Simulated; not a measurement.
## GeCl2 (model cell, started as fluorite), mode at q = (0, -0.5, -0.5) of 78.3i cm⁻¹, pattern of space group no. 59: energy from the parent against largest atomic shift, fitted and tested on a withheld row

System: GeCl2 (model cell, started as fluorite), mode at q = (0, -0.5, -0.5) of 78.3i cm⁻¹, pattern of space group no. 59, 2 Ge and 4 Cl in the cell. Cell as run: a = 4.589, b = 4.589, c = 6.490 Å, angles 90.0, 90.0, 90.0°, 6 atoms. From the study “GeCl2 (model cell, started as fluorite): following an unstable mode”.

Method: DFT PBEsol, scalar-relativistic, plane waves, PAW. Settings shared by all rows: cutoff 420 eV. Each path keeps the symmetry of its pattern, so a lower phase may lie along a pattern not tried. An optical mode within 15 cm⁻¹ of zero is at the mercy of small errors in the force constants, and even its sign is uncertain. The starting cell was built on a prototype and not taken from a measurement, so the phase need not exist.

Results; the value marked ? is withheld:

| largest atomic shift (Å) | energy from the parent (meV/atom) |
| --- | --- |
| 0 | 0.00 |
| 0.04 | -0.45 |
| 0.08 | ? |
| 0.14 | -5.04 |
| 0.22 | -10.62 |
| 0.32 | -15.46 |
| 0.45 | -6.36 |
| 0.6 | 51.13 |

What energy from the parent should the row at largest atomic shift = 0.08 Å hold? Fit a suitable law to the other rows.

**Law.** Measured from the parent, where it is zero, the energy is expanded in even powers of the amplitude, as for a mode whose two signs are alike. In symbols, E = c2 u² + c4 u⁴ + c6 u⁶, with energy from the parent in meV/atom.

**Fit.** Least squares on 6 rows gives c2 = -281.642, c4 = 1311.9 and c6 = -375.131.

| largest atomic shift (Å) | computed | fit | computed − fit |
| --- | --- | --- | --- |
| 0.04 | -0.45 | -0.447 | -0.003 |
| 0.14 | -5.04 | -5.019 | -0.021 |
| 0.22 | -10.62 | -10.601 | -0.019 |
| 0.32 | -15.46 | -15.487 | 0.027 |
| 0.45 | -6.36 | -6.351 | -0.009 |
| 0.6 | 51.13 | 51.129 | 0.001 |

The quadratic term is negative, so the parent is unstable along this mode; the fit's minimum lies at u = 0.336 Å, 15.6 meV/atom down.

**Prediction.** At largest atomic shift = 0.08 Å the law predicts -1.749 meV/atom. The computed value is -1.76 meV/atom, 0.011 below the prediction. The row lies between fitted rows, so this is an interpolation. The miss is smaller than the rms residual of the fit, 0.016.

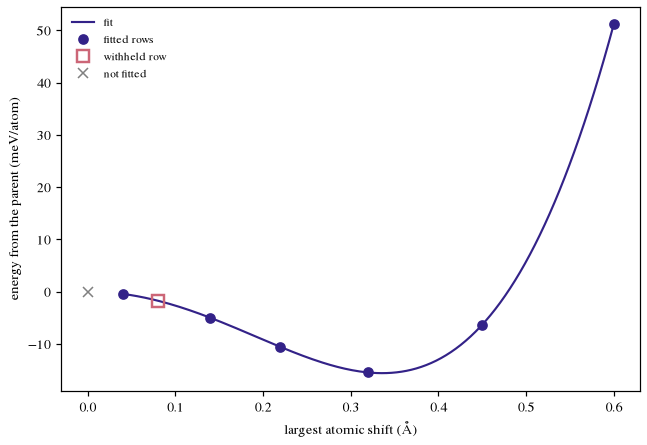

The rows, the fitted law and the withheld row.

Wall times in the study that this comes from, which may hold more runs than are used here (PBEsol, GeCl2, cutoff 420 eV), all on 4 threads of Arm Neoverse V2, shared host:

| run | atoms | k-mesh | q-mesh | runs | wall time |
| --- | --- | --- | --- | --- | --- |
| SCF | 3 | 6×6×6 | – | 1 | 0.42 s |
| cell relaxation | 3 | 6×6×6 | – | 1 | 1.5 s |
| cell relaxation | 3 | 8×8×8 | – | 1 | 1.3 s |
| SCF | 3 | 8×8×8 | – | 1 | 0.59 s |
| DFPT phonons and Raman tensors | 3 | 8×8×8 | – | 1 | 85 s |
| DFPT phonons | 3 | 8×8×8 | 4×4×4 | 1 | 2.1 min |
| SCF | 12 | 6×6×2 | – | 22 | 3.4 to 8.7 s each |
| cell relaxation | 12 | 6×6×2 | – | 3 | 55 s to 3.8 min each |
| SCF | 6 | 6×6×4 | – | 8 | 1.6 to 2.7 s each |

[Hosts, paths, dates, database ids (printed as entryN), source tags and the programs' standing remarks are cut or masked in the printed files.]
